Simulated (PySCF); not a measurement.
## Electronic structure of C₃H₁₁InO (In(H2O)Me3) in real space

Input file:

```
{"job": {"kind": "uv", "xc": "PBE0", "basis": "def2-SVPD", "ip": true, "nstates": 10}, "charge": 0, "multiplicity": 1}
In    -0.092152     0.070719    -0.337577
O      0.189079     0.130667     2.098199
H      1.136927     0.127199     2.281414
H     -0.135920    -0.715064     2.431671
C      2.070297     0.174703    -0.640670
H      2.301240     0.171886    -1.718064
H      2.590626    -0.688039    -0.194753
H      2.494174     1.100880    -0.220794
C     -1.324340     1.833503    -0.646560
H     -1.536806     1.963377    -1.719756
H     -0.812002     2.741008    -0.293225
H     -2.286349     1.744346    -0.120201
C     -1.023861    -1.904645    -0.219656
H     -1.852335    -1.916722     0.507505
H     -0.299860    -2.687710     0.055244
H     -1.453068    -2.180060    -1.196365
```

Run with:

```sh
OMP_NUM_THREADS=1 python probes_run.py task.json out
```

Geometry: PBE0-D3(BJ)/def2-SVP; core potentials replace the inner electrons of In.

Method: PBE0/def2-SVPD, SCF density, gas phase, scalar-relativistic core potentials on the heavy atoms (PySCF 2.14.0).

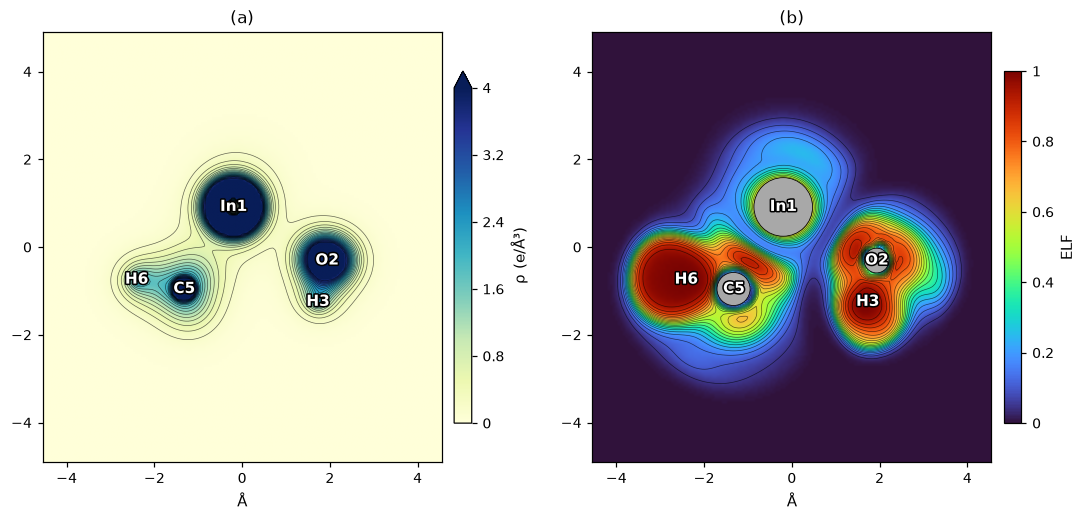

Figure 1. (a) electron density; (b) electron localisation function on the plane of atoms In1, C5 and H6. Grey discs cover the atomic cores in the ELF map.

Interpret the plot.

Answer.
- Atoms in the plane: In, O, H and C.
- C–In (2.19 Å): ρ is about 0.61 e/Å³ halfway; the ELF peaks at about 0.90 in the valence shell of C, 0.7 Å from its nucleus, and drops to about 0.15 between the two atoms.
- In–O (2.45 Å): ρ is about 0.24 e/Å³ halfway; the ELF is about 0.10 at the midpoint.
- O–H (0.97 Å): the density is about 3.7 e/Å³ at the midpoint; the ELF climbs to about 1 towards the hydrogen, as it does in any bond to H (an ordinary covalent bond to hydrogen).
- C–H (1.10 Å): ρ is about 1.8 e/Å³ halfway; the ELF climbs to about 1 towards the hydrogen: a covalent bond by its length.

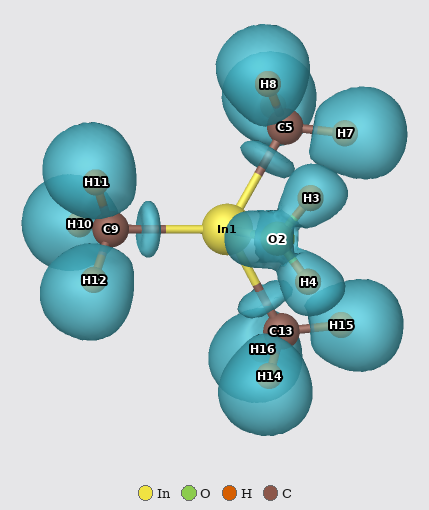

Figure 2. Isosurface of the ELF at 0.8 (cyan), seen across its widest extent. Only the valence region is drawn (cores and ρ < 0.01 e/Å³ removed).

What do the ELF domains correspond to?

Answer. The ELF exceeds this value in nine regions around hydrogen nuclei, three lobes of the valence shell of C pointing towards In (polar bonds) and one joined region spread over several atoms (H, O), in which their bonds and any lone pairs are merged.


C–In (2.17 Å): the ELF peaks at about 0.90 in the valence shell of C, 0.7 Å from its nucleus, and drops to about 0.15 between the two atoms.

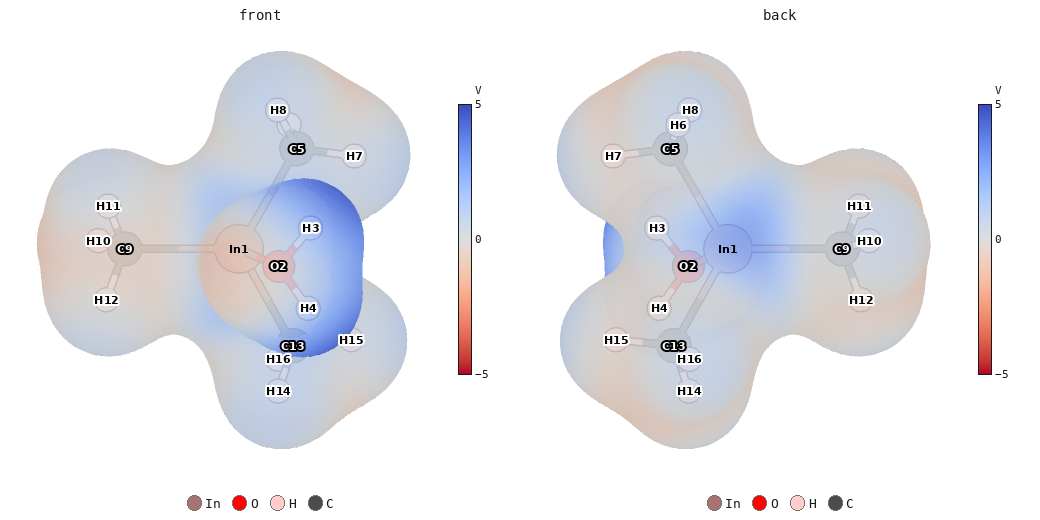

Figure 3. The electrostatic potential painted on the density surface at 0.004 e/bohr³, seen from the front and from behind; the colour scale runs from red (negative) to blue (positive).

Describe the electrostatic potential map.

Answer. The most negative region (about −0.8 V) lies over O2, the most positive (about +4.0 V) over H3 and H4.

What dipole moment does the calculation give?

Answer. Its dipole moment is 2.90 D.

Time and hardware: the TDDFT PBE0/def2-SVPD run behind this (16 atoms in its input) took 89 s of wall time on one thread of Arm Neoverse V2, with a peak memory of 0.99 GiB. The host was shared with other jobs.
